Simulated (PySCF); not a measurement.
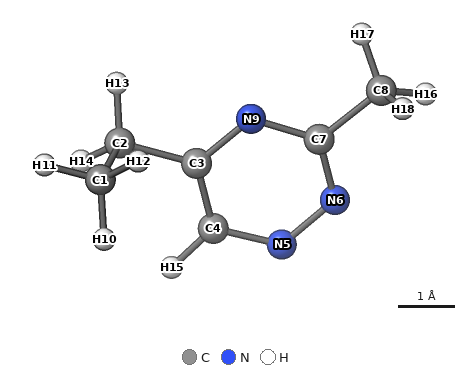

**Figure 1.** The structure (ball-and-stick view, seen at a tilt; atoms are numbered from 1 in the order of the input). Bond lengths as drawn: C–C 1.40 to 1.53 Å, C–H 1.08 to 1.09 Å, C–N 1.32 to 1.34 Å and N–N 1.30 Å.

NMR shielding calculation of C₆H₉N₃

The run: NMR shielding calculation of C₆H₉N₃. Method and program: GIAO PBE0/pcSseg-1 NMR shielding, non-relativistic, gas phase (PySCF 2.14.0).

The geometry comes from this level: GFN2-xTB. Figures and captions count atoms from 1; the log counts them from 0 in places.

## What the program printed
```
coarse grid: 15288 points
cycle   1  E = -397.6631347126  dE =  1.503e+00  |g| = 4.682e-01  |ddm| = 3.970e+00
cycle   2  E = -397.6587481620  dE =  4.387e-03  |g| = 5.025e-01  |ddm| = 8.295e-01
cycle   3  E = -397.7126555159  dE = -5.391e-02  |g| = 8.871e-02  |ddm| = 4.139e-01
cycle   4  E = -397.7137898179  dE = -1.134e-03  |g| = 4.798e-02  |ddm| = 9.366e-02
cycle   5  E = -397.7143123191  dE = -5.225e-04  |g| = 9.887e-03  |ddm| = 4.907e-02
cycle   6  E = -397.7143323088  dE = -1.999e-05  |g| = 4.696e-03  |ddm| = 1.238e-02
cycle   7  E = -397.7143375364  dE = -5.228e-06  |g| = 8.482e-04  |ddm| = 4.173e-03
final grid: 148576 points
cycle   8  E = -397.7639991315  dE = -4.570e-05  |g| = 7.884e-03  |ddm| = 3.445e-02
cycle   9  E = -397.7639970763  dE =  2.055e-06  |g| = 8.559e-03  |ddm| = 1.400e-02
cycle  10  E = -397.7640141738  dE = -1.710e-05  |g| = 1.540e-03  |ddm| = 7.202e-03
cycle  11  E = -397.7640147219  dE = -5.482e-07  |g| = 3.911e-04  |ddm| = 1.623e-03
cycle  12  E = -397.7640147560  dE = -3.402e-08  |g| = 1.310e-04  |ddm| = 4.467e-04
cycle  13  E = -397.7640147598  dE = -3.865e-09  |g| = 4.120e-05  |ddm| = 1.501e-04
cycle  14  E = -397.7640147602  dE = -3.486e-10  |g| = 1.607e-05  |ddm| = 4.692e-05
```

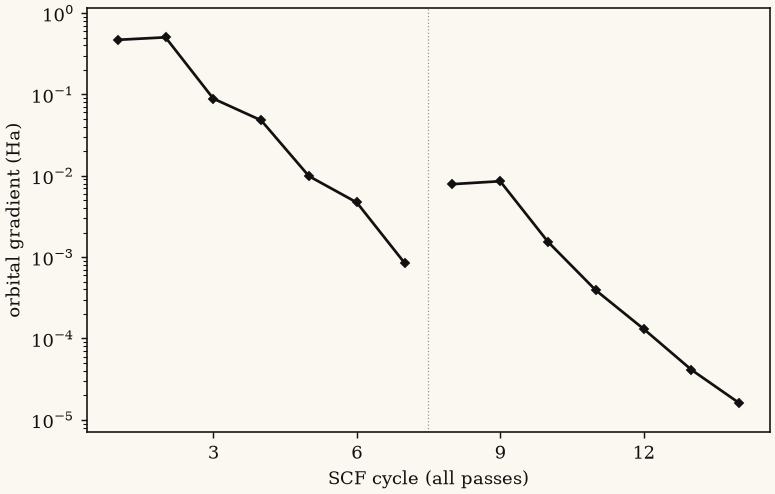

**Figure 2.** Convergence of the self-consistent field: orbital gradient against the SCF cycle. The dotted line marks the change from a coarse to the final integration grid. The first 7 cycles use a coarse grid, the final grid takes over at cycle 8, and the field converges after 14 cycles in all.

```
converged SCF energy = -397.7640147602

GIAO shielding tensors (ppm)
atom      isotropic    diamagn.    paramagn.     s11        s22        s33       span
  0 C      167.645     246.990     -79.345    156.856    160.672    185.408     28.552
  1 C      152.770     247.704     -94.934    137.032    148.753    172.526     35.494
  2 C       18.673     260.624    -241.951    -75.032    -23.762    154.814    229.846
  3 C       33.393     253.881    -220.488   -101.083     53.487    147.775    248.858
  4 N     -226.003     321.615    -547.618   -707.121   -223.650    252.761    959.882
  5 N     -155.604     326.499    -482.103   -517.307   -191.873    242.367    759.674
  6 C       14.695     255.580    -240.885    -84.443     -1.325    129.853    214.296
  7 C      159.783     246.760     -86.977    137.244    155.726    186.379     49.135
  8 N      -56.082     335.339    -391.420   -299.917   -137.431    269.103    569.021
  9 H       30.644      30.257       0.387     26.224     29.559     36.149      9.926
 10 H       30.199      27.657       2.542     26.281     26.718     37.598     11.317
 11 H       30.354      30.656      -0.302     25.779     29.673     35.610      9.831
 12 H       28.959      31.060      -2.101     25.274     27.554     34.048      8.774
 13 H       29.014      30.901      -1.887     25.612     27.378     34.052      8.440
 14 H       22.257      32.504     -10.247     17.630     20.318     28.824     11.194
 15 H       28.460      27.156       1.304     24.387     26.958     34.034      9.647
 16 H       28.929      28.837       0.091     24.506     28.720     33.559      9.053
 17 H       28.504      27.984       0.520     25.831     26.455     33.226      7.395
```

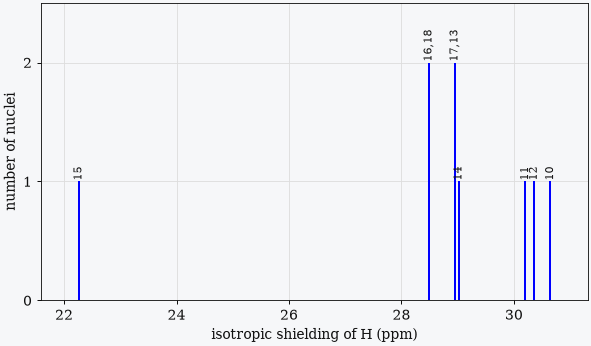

**Figure 3.** Isotropic shieldings of the hydrogen nuclei in this fixed geometry, labelled by atom number; shielding grows to the right, so chemical shift grows to the left. The least shielded is H15 (22.3 ppm), the most shielded H10 (30.6 ppm).

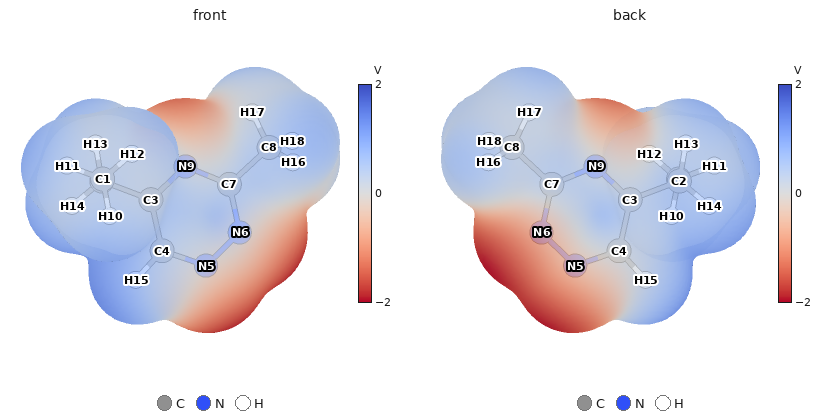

**Figure 4.** The molecular electrostatic potential painted on the density surface at 0.002 e/bohr³, seen at a tilt and from behind; red is negative and blue positive. A positive charge is drawn to the negative regions and a negative charge to the positive ones. Its dipole moment is 3.18 D.

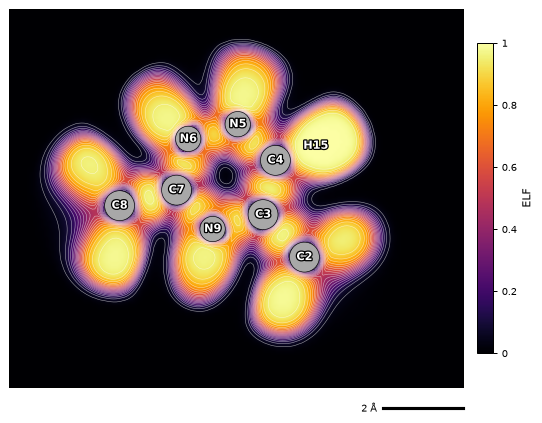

**Figure 5.** ELF on the plane of atoms C8, C7 and N9. Grey discs, where drawn, cover atomic cores. C–C (1.49 Å): the ELF peaks at about 0.95 between the atoms (a shared electron pair).

This output came from the following input.

## Input file
```
{"job": {"kind": "nmr", "xc": "PBE0", "basis": "pcSseg-1"}, "charge": 0, "multiplicity": 1}
C     -2.491614     0.420178     0.755463
C     -1.835651     0.085670    -0.586825
C     -0.433322    -0.380642    -0.365669
C     -0.112497    -1.713902    -0.067944
N      1.136731    -2.082262     0.126192
N      2.088194    -1.194835     0.058992
C      1.780606     0.066750    -0.199041
C      2.886587     1.062272    -0.237964
N      0.541257     0.510405    -0.425446
H     -2.509165    -0.453398     1.404070
H     -3.512888     0.756891     0.596651
H     -1.937392     1.211518     1.254670
H     -1.812543     0.979167    -1.211524
H     -2.405559    -0.696362    -1.092254
H     -0.858884    -2.491717     0.001648
H      3.802469     0.586241    -0.575073
H      2.614033     1.889248    -0.887233
H      3.050882     1.451096     0.766320
```

The first line tells a small driver script what to run in PySCF; the rest is the geometry in Å.

Launched with:
```bash
OMP_NUM_THREADS=1 python <driver script> task.json out
```

## Summary

| quantity | value |
| --- | --- |
| outcome | converged |
| total energy | −397.764015 hartree |
| HOMO | −6.60 eV |
| LUMO | −1.73 eV |
| dipole moment | 3.18 D |
| isotropic shielding, C | 14.7 to 167.6 ppm |
| isotropic shielding, N | −226.0 to −56.1 ppm |
| isotropic shielding, H | 22.3 to 30.6 ppm |
| hardware | 1 CPU thread, shared host |
| wall time | 38 s |
| peak memory | 0.86 GiB |

Hardware: one thread of Arm Neoverse V2. The machine was shared with other jobs.
